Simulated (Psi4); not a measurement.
**Single-point calculation of B2H4Cl (charge −1)**

System: B2H4Cl, charge −1, SMILES B[BH2-]Cl.
Method: MP2/6-31G**, RHF (Psi4 1.11).

The geometry comes from this level: GFN2-xTB.

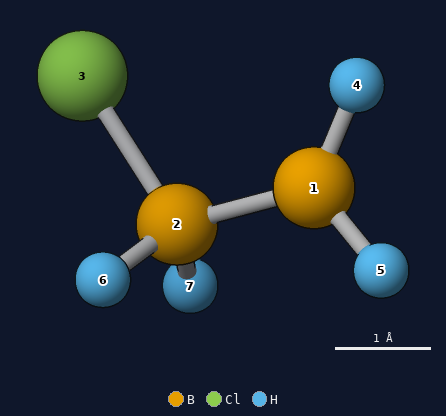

Fig. 1: The input geometry (ball-and-stick view, seen at a tilt; atoms are numbered from 1 in the order of the input).

## The input (job.json)
```
{
  "schema_name": "qcschema_input",
  "schema_version": 1,
  "molecule": {
    "schema_name": "qcschema_molecule",
    "schema_version": 2,
    "symbols": ["B", "B", "Cl", "H", "H", "H", "H"],
    "geometry": [-1.57327259, -0.19405598, -1.08664921, 1.02336229, 0.39771176, 0.60051717, 2.14744697, -2.48241983, 2.57594237, -2.72817871, -2.11475471, -1.18926134, -2.46418397, 1.42190553, -2.38090374, 0.74428753, 2.0520536, 2.16568283, 2.85055737, 0.91955963, -0.68534697],
    "molecular_charge": -1,
    "molecular_multiplicity": 1,
    "fix_symmetry": "c1",
    "fix_com": true,
    "fix_orientation": true
  },
  "driver": "energy",
  "model": {
    "method": "mp2",
    "basis": "6-31G**"
  },
  "keywords": {
    "puream": true,
    "e_convergence": 1e-09,
    "d_convergence": 1e-08,
    "scf_type": "pk",
    "num_frozen_docc": 7,
    "mp2_type": "conv"
  }
}
```

Launch command:
```bash
psi4 --qcschema job.json -n 1 --memory 1600MB
```

## Log
```
Psi4 1.11 release

   => Loading Basis Set <=

    Name: 6-31G**
    Role: ORBITAL
    Keyword: BASIS

         ---------------------------------------------------------
                                   SCF
                              RHF Reference
                        1 Threads,   1525 MiB Core
         ---------------------------------------------------------

  ==> Geometry <==

    Molecular point group: c1
    Full point group: C1

    Geometry (in Bohr), charge = -1, multiplicity = 1:

       Center              X                  Y                   Z               Mass
    ------------   -----------------  -----------------  -----------------  -----------------
         B           -1.573272590000    -0.194055980000    -1.086649210000    11.009305360000
         B            1.023362290000     0.397711760000     0.600517170000    11.009305360000
         CL           2.147446970000    -2.482419830000     2.575942370000    34.968852682000
         H           -2.728178710000    -2.114754710000    -1.189261340000     1.007825032230
         H           -2.464183970000     1.421905530000    -2.380903740000     1.007825032230
         H            0.744287530000     2.052053600000     2.165682830000     1.007825032230
         H            2.850557370000     0.919559630000    -0.685346970000     1.007825032230

  Running in c1 symmetry.

  Rotational constants: A =      0.96497  B =      0.09154  C =      0.08526 [cm^-1]
  Rotational constants: A =  28929.00160  B =   2744.29445  C =   2556.06140 [MHz]
  Nuclear repulsion =   72.362751442691305

  Charge       = -1
  Multiplicity = 1
  Electrons    = 32
  Nalpha       = 16
  Nbeta        = 16

  ==> Algorithm <==

  SCF Algorithm Type is PK.
  DIIS enabled.
  MOM disabled.
  Fractional occupation disabled.
  Guess Type is SAD.
  Energy threshold   = 1.00e-09
  Density threshold  = 1.00e-08
  Integral threshold = 1.00e-12

  ==> Primary Basis <==

  Basis Set: 6-31G**
    Blend: 6-31G**
    Number of shells: 32
    Number of basis functions: 66
    Number of Cartesian functions: 69
    Spherical Harmonics?: true
    Max angular momentum: 2

  ==> Integral Setup <==

  Using in-core PK algorithm.
   Calculation information:
      Number of atoms:                   7
      Number of AO shells:              32
      Number of primitives:             77
      Number of atomic orbitals:        69
      Number of basis functions:        66

      Integral cutoff                 1.00e-12
      Number of threads:                 1

  Performing in-core PK
  Using 4890732 doubles for integral storage.
  We computed 130524 shell quartets total.
  Whereas there are 139656 unique shell quartets.

  ==> DiskJK: Disk-Based J/K Matrices <==

    J tasked:                  Yes
    K tasked:                  Yes
    wK tasked:                  No
    Memory [MiB]:             1144
    Schwarz Cutoff:          1E-12

  Minimum eigenvalue in the overlap matrix is 5.9972441182E-03.
  Reciprocal condition number of the overlap matrix is 1.3145374087E-03.
    Using symmetric orthogonalization.

  ==> Pre-Iterations <==

  SCF Guess: Superposition of Atomic Densities via on-the-fly atomic UHF (no occupation information).

   -------------------------
    Irrep   Nso     Nmo
   -------------------------
     A         66      66
   -------------------------
    Total      66      66
   -------------------------

  ==> Iterations <==

                        Total Energy        Delta E     RMS |[F,P]|

   @RHF iter SAD:  -510.17127171806476   -5.10171e+02   0.00000e+00
   @RHF iter   1:  -511.13776538694009   -9.66494e-01   3.72291e-03 DIIS/ADIIS
   @RHF iter   2:  -511.18746237903531   -4.96970e-02   1.23651e-03 DIIS/ADIIS
   @RHF iter   3:  -511.19235370749192   -4.89133e-03   3.07144e-04 DIIS/ADIIS
   @RHF iter   4:  -511.19305372081385   -7.00013e-04   8.12658e-05 DIIS
   @RHF iter   5:  -511.19310514794455   -5.14271e-05   1.86767e-05 DIIS
   @RHF iter   6:  -511.19310821715123   -3.06921e-06   4.46557e-06 DIIS
   @RHF iter   7:  -511.19310836128108   -1.44130e-07   1.13097e-06 DIIS
   @RHF iter   8:  -511.19310837002291   -8.74184e-09   2.07000e-07 DIIS
   @RHF iter   9:  -511.19310837027200   -2.49088e-10   3.92180e-08 DIIS
   @RHF iter  10:  -511.19310837028047   -8.46967e-12   9.14225e-09 DIIS
  Energy and wave function converged.

  ==> Post-Iterations <==

    Orbital Energies [Eh]
    ---------------------

    Doubly Occupied:

       1A   -104.550552     2A    -10.289806     3A     -7.757772
       4A     -7.756172     5A     -7.756147     6A     -7.384224
       7A     -7.340369     8A     -0.828778     9A     -0.529181
      10A     -0.430824    11A     -0.307791    12A     -0.276906
      13A     -0.249229    14A     -0.234311    15A     -0.182351
      16A     -0.167216

    Virtual:

      17A      0.288297    18A      0.436636    19A      0.501048
      20A      0.517992    21A      0.544972    22A      0.545669
      23A      0.585642    24A      0.754089    25A      0.780977
      26A      0.800087    27A      0.835464    28A      0.847184
      29A      0.874750    30A      0.888413    31A      0.905973
      32A      0.929217    33A      0.986076    34A      1.130263
      35A      1.308338    36A      1.325783    37A      1.357023
      38A      1.357996    39A      1.375954    40A      1.400130
      41A      1.415968    42A      1.444148    43A      1.454034
      44A      1.617036    45A      1.626332    46A      1.710476
      47A      1.843426    48A      1.970632    49A      1.984396
      50A      2.046609    51A      2.239275    52A      2.317332
      53A      2.381306    54A      2.495256    55A      2.715125
      56A      2.788421    57A      2.796735    58A      2.867194
      59A      2.945444    60A      2.982929    61A      3.138738
      62A      3.204741    63A      3.567069    64A      3.630570
      65A      3.767832    66A      3.802140

    Final Occupation by Irrep:
              A
    DOCC [    16 ]
    NA   [    16 ]
    NB   [    16 ]

  @RHF Final Energy:  -511.19310837028047

   => Energetics <=

    Nuclear Repulsion Energy =             72.3627514426913052
    One-Electron Energy =                -855.0284632500508906
    Two-Electron Energy =                 271.4726034370791012
    Total Energy =                       -511.1931083702804699

Computation Completed

Properties will be evaluated at   0.000000,   0.000000,   0.000000 [a0]

Properties computed using the SCF density matrix

 Multipole Moments:

 ------------------------------------------------------------------------------------
     Multipole            Electronic (a.u.)      Nuclear  (a.u.)        Total (a.u.)
 ------------------------------------------------------------------------------------

 L = 1.  Multiply by 2.5417464519 to convert [e a0] to [Debye]
 Dipole X            :        -33.3913342           32.1595292           -1.2318050
 Dipole Y            :         39.8013605          -38.9040942            0.8972663
 Dipole Z            :        -40.5389395           39.2705309           -1.2684086
 Magnitude           :                                                    1.9827483

 ------------------------------------------------------------------------------------

	total time  =          1 seconds =       0.02 minutes
 MINTS: Wrapper to libmints.

   Calculation information:
      Number of threads:                 1
      Number of atoms:                   7
      Number of AO shells:              32
      Number of SO shells:              32
      Number of primitives:             77
      Number of atomic orbitals:        69
      Number of basis functions:        66

      Number of irreps:                  1
      Integral cutoff                 1.00e-12
      Number of functions per irrep: [  66 ]

 OEINTS: Overlap, kinetic, potential, dipole, and quadrupole integrals
         stored in file 35.

      Computing two-electron integrals...done
      Computed 2264607 non-zero two-electron integrals.
        Stored in file 33.

  Module OCC Options:
  ----------------------------------------------------------------------------
  ACTIVE                        => (empty)
  BASIS_RELATIVISTIC            => (empty)
  BENCH                         => (empty)
  CACHELEVEL                    => (empty)
  CCL_ENERGY                    => (empty)
  CC_MAXITER                    => (empty)
  CC_TYPE                       => (empty)
  CEPA_OS_SCALE                 => (empty)
  CEPA_SOS_SCALE                => (empty)
  CEPA_SS_SCALE                 => (empty)
  CEPA_TYPE                     => (empty)
  CI_TYPE                       => (empty)
  CUBEPROP_BASIS_FUNCTIONS      => (empty)
  CUBEPROP_FILEPATH             => (empty)
  CUBEPROP_ISOCONTOUR_THRESHOLD => (empty)
  CUBEPROP_ORBITALS             => (empty)
  CUBEPROP_TASKS                => (empty)
  CUBIC_BASIS_TOLERANCE         => (empty)
  CUBIC_BLOCK_MAX_POINTS        => (empty)
  CUBIC_GRID_OVERAGE            => (empty)
  CUBIC_GRID_SPACING            => (empty)
  CUTOFF                        => (empty)
  DDX                           => (empty)
  DEBUG                         => (empty)
  DERTYPE                       => (empty)
  DF_BASIS_CC                   => (empty)
  DIE_IF_NOT_CONVERGED          => (empty)
  DIIS_MAX_VECS                 => (empty)
  DIIS_MIN_VECS                 => (empty)
  DKH_ORDER                     => (empty)
  DOCC                          => (empty)
  DO_DIIS                       => (empty)
  DO_LEVEL_SHIFT                => (empty)
  DO_SCS                        => (empty)
  DO_SOS                        => (empty)
  E3_SCALE                      => (empty)
  EA_POLES                      => (empty)
  EKT_EA                        => (empty)
  EKT_IP                        => (empty)
  EP_EA_POLES                   => (empty)
  EP_IP_POLES                   => (empty)
  EP_MAXITER                    => (empty)
  EXTERNAL_POTENTIAL_SYMMETRY   => (empty)
  E_CONVERGENCE                 => 1e-09           !
  FREEZE_CORE                   => (empty)
  FREEZE_CORE_POLICY            => (empty)
  FROZEN_DOCC                   => (empty)
  FROZEN_UOCC                   => (empty)
  INTEGRAL_PACKAGE              => (empty)
  IP_POLES                      => (empty)
  LEVEL_SHIFT                   => (empty)
  LITERAL_CFOUR                 => (empty)
  LS_THC_BASIS_TOLERANCE        => (empty)
  LS_THC_DF                     => (empty)
  LS_THC_PRUNING_SCHEME         => (empty)
  LS_THC_RADIAL_POINTS          => (empty)
  LS_THC_SPHERICAL_POINTS       => (empty)
  LS_THC_S_EPSILON              => (empty)
  LS_THC_WEIGHTS_TOLERANCE      => (empty)
  MAT_NUM_COLUMN_PRINT          => (empty)
  MAX_MOGRAD_CONVERGENCE        => (empty)
  MAX_RADIAL_MOMENT             => (empty)
  MBIS_D_CONVERGENCE            => (empty)
  MBIS_MAXITER                  => (empty)
  MBIS_PRUNING_SCHEME           => (empty)
  MBIS_RADIAL_POINTS            => (empty)
  MBIS_SPHERICAL_POINTS         => (empty)
  MOGRAD_DAMPING                => (empty)
  MOLDEN_WITH_VIRTUAL           => (empty)
  MO_MAXITER                    => (empty)
  MO_READ                       => (empty)
  MO_STEP_MAX                   => (empty)
  MO_WRITE                      => (empty)
  MP2_OS_SCALE                  => (empty)
  MP2_SOS_SCALE                 => (empty)
  MP2_SOS_SCALE2                => (empty)
  MP2_SS_SCALE                  => (empty)
  MP2_TYPE                      => CONV            !
  MP_TYPE                       => (empty)
  NAT_ORBS                      => (empty)
  NUM_FROZEN_DOCC               => 7               !
  NUM_FROZEN_UOCC               => (empty)
  NUM_GPUS                      => (empty)
  OCC_ORBS_PRINT                => (empty)
  OEPROP                        => (empty)
  OPT_METHOD                    => (empty)
  ORBITAL_OPTIMIZER_PACKAGE     => (empty)
  ORB_OPT                       => FALSE           !
  ORB_RESP_SOLVER               => (empty)
  ORTH_TYPE                     => (empty)
  OS_SCALE                      => (empty)
  PARENT_SYMMETRY               => (empty)
  PCG_BETA_TYPE                 => (empty)
  PCG_CONVERGENCE               => (empty)
  PCG_MAXITER                   => (empty)
  PCM                           => (empty)
  PE                            => (empty)
  PRINT                         => (empty)
  PRINT_NOONS                   => (empty)
  PROPERTIES                    => (empty)
  PROPERTIES_ORIGIN             => (empty)
  PUREAM                        => TRUE            !
  QC_MODULE                     => (empty)
  RAS1                          => (empty)
  RAS2                          => (empty)
  RAS3                          => (empty)
  RAS4                          => (empty)
  RELATIVISTIC                  => (empty)
  RELAXED                       => (empty)
  REMP_A                        => (empty)
  RESTRICTED_DOCC               => (empty)
  RESTRICTED_UOCC               => (empty)
  RMS_MOGRAD_CONVERGENCE        => (empty)
  R_CONVERGENCE                 => (empty)
  SCF_TYPE                      => PK              !
  SCREENING                     => (empty)
  SCS_TYPE                      => (empty)
  SOCC                          => (empty)
  SOS_TYPE                      => (empty)
  SPIN_SCALE_TYPE               => NONE            !
  SS_SCALE                      => (empty)
  SYMMETRIZE                    => (empty)
  TPDM_ABCD_TYPE                => (empty)
  WFN                           => (empty)
  WFN_TYPE                      => OMP2            !
  WRITER_FILE_LABEL             => (empty)
  ZORA_BASIS_TOLERANCE          => (empty)
  ZORA_NR_DEBUG                 => (empty)
  ZORA_PRUNING_SCHEME           => (empty)
  ZORA_RADIAL_POINTS            => (empty)
  ZORA_SPHERICAL_POINTS         => (empty)

 ==============================================================================
 ==============================================================================
 ==============================================================================

                             MP2

 ==============================================================================
 ==============================================================================
 ==============================================================================

	MO spaces per irreps...

	IRREP   FC    OCC   VIR  FV
	==============================
	   A     7     9    50    0
	==============================

	Memory is   1600 MB
	Cost of iabc is      8 MB
	Cost of abcd is     40 MB
	Switching to the incore algorithm for iabc..
	Switching to the incore algorithm for abcd..

	Computing MP2 energy using SCF MOs (Canonical MP2)...
	==============================================================================
	Nuclear Repulsion Energy (a.u.)    :    72.36275144269131
	SCF Energy (a.u.)                  :  -511.19310837028047
	REF Energy (a.u.)                  :  -511.19310837028047
	Alpha-Alpha Contribution (a.u.)    :    -0.03326734093270
	Alpha-Beta Contribution (a.u.)     :    -0.25267499488120
	Beta-Beta Contribution (a.u.)      :    -0.03326734093270
	Scaled_SS Correlation Energy (a.u.):    -0.02217822728847
	Scaled_OS Correlation Energy (a.u.):    -0.30320999385744
	SCS-MP2 Total Energy (a.u.)        :  -511.51849659142636
	SOS-MP2 Total Energy (a.u.)        :  -511.49631836413789
	SCSN-MP2 Total Energy (a.u.)       :  -511.31020941036354
	SCS-MP2-VDW Total Energy (a.u.)    :  -511.54979970466115
	SOS-PI-MP2 Total Energy (a.u.)     :  -511.54685336311417
	MP2 Correlation Energy (a.u.)      :    -0.31920967674660
	MP2 Total Energy (a.u.)            :  -511.51231804702707
	==============================================================================

	total time  =          0 seconds =       0.00 minutes

    Psi4 run time: 0:00:01.24
```

## File result.json
```
{
 "driver": "energy",
 "model": {
  "method": "mp2",
  "basis": "6-31G**"
 },
 "success": true,
 "return_result": -511.51231804702707,
 "properties": {
  "calcinfo_nbasis": 66,
  "calcinfo_nmo": 66,
  "calcinfo_nalpha": 16,
  "calcinfo_nbeta": 16,
  "calcinfo_natom": 7,
  "nuclear_repulsion_energy": 72.3627514426913,
  "return_energy": -511.51231804702707,
  "scf_one_electron_energy": -855.0284632500509,
  "scf_two_electron_energy": 271.4726034370791,
  "scf_dipole_moment": [-1.2318050344656086, 0.8972662943453855, -1.2684085822934819],
  "scf_total_energy": -511.19310837028047,
  "scf_iterations": 10,
  "mp2_same_spin_correlation_energy": -0.06653468186539518,
  "mp2_opposite_spin_correlation_energy": -0.2526749948812029,
  "mp2_singles_energy": 0.0,
  "mp2_doubles_energy": -0.31920967674659806,
  "mp2_correlation_energy": -0.3192096767465955,
  "mp2_total_energy": -511.51231804702707
 }
}
```

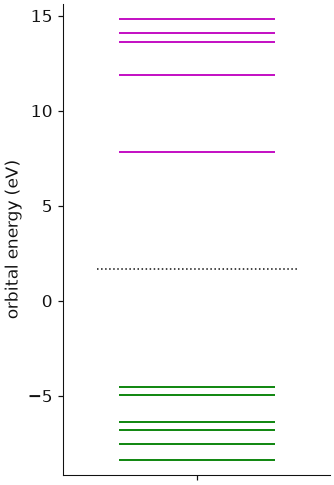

Fig. 2: Orbital energies near the frontier (SCF reference); the dotted line parts filled from empty levels, and levels within 0.02 eV of each other stand side by side. Highest filled −4.55 eV, lowest empty 7.84 eV, 12.39 eV apart.

## Results in brief

| quantity | value |
| --- | --- |
| outcome | converged |
| total energy | −511.512318 hartree |
| SCF energy | −511.193108 hartree |
| MP2 energy | −511.512318 hartree |
| correlation energy | −0.319210 hartree |
| basis functions | 66 |
| HOMO of the SCF reference | −4.55 eV |
| LUMO of the SCF reference | 7.84 eV |
| hardware | 1 thread of INTEL XEON PLATINUM @ 2.30GHz (Emerald Rapids), 24 GiB of memory available, shared host |
| wall time | 1.9 s |
| peak memory | 0.26 GiB |
